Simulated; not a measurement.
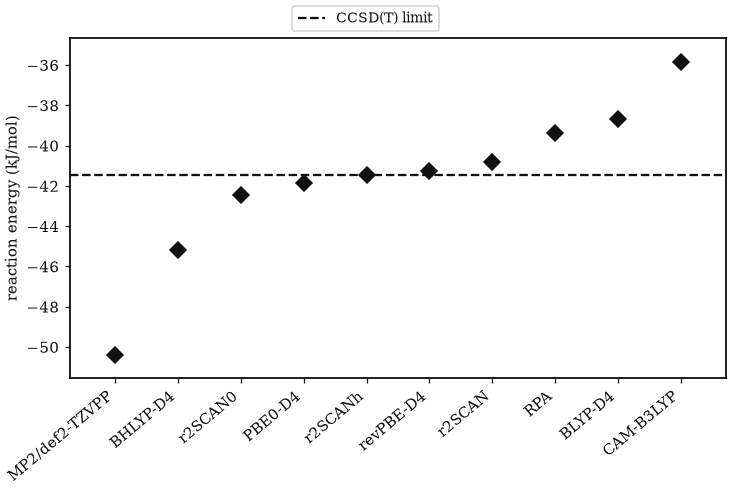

Electronic reaction energy of CH₈SiSn (C[SiH2][SnH3]) + SiH₄Te ([SiH3][TeH]) → CH₈Si₂Te (C[SiH2][Te][SiH3]) + SnH₄ ([SnH4]) (SMILES in brackets) at several levels (functionals in def2-TZVPP unless a basis is named), isolated molecules at PBE0-D4 triple-zeta geometries, minima by their frequencies, no zero-point or thermal terms. The line is frozen-core CCSD(T) at the basis limit (MP2 extrapolated from triple and quadruple zeta, plus CCSD(T) less MP2 in a smaller set). RPA holds a correlation term that converges slowly with the basis, so part of the distance to the limit is basis error. No dispersion term is added to r2SCAN0, r2SCANh, r2SCAN and CAM-B3LYP. The distance of MP2/def2-TZVPP to the limit includes basis error. Core potentials past Kr.

**Which level comes closest to the line (CCSD(T) limit), and which misses most?**

Closest r2SCANh (−41.5 kJ/mol), against −41.5 kJ/mol; farthest MP2/def2-TZVPP (−50.4 kJ/mol).

**What range do the values span, the line included?**

From −50.4 kJ/mol (MP2/def2-TZVPP) to −35.8 kJ/mol (CAM-B3LYP).

Note: outer-core shells are correlated without core-valence functions, which makes the correlated values less sure; spin-orbit coupling is left out, and with Sn and Te it can shift these values; one conformer of each flexible molecule.
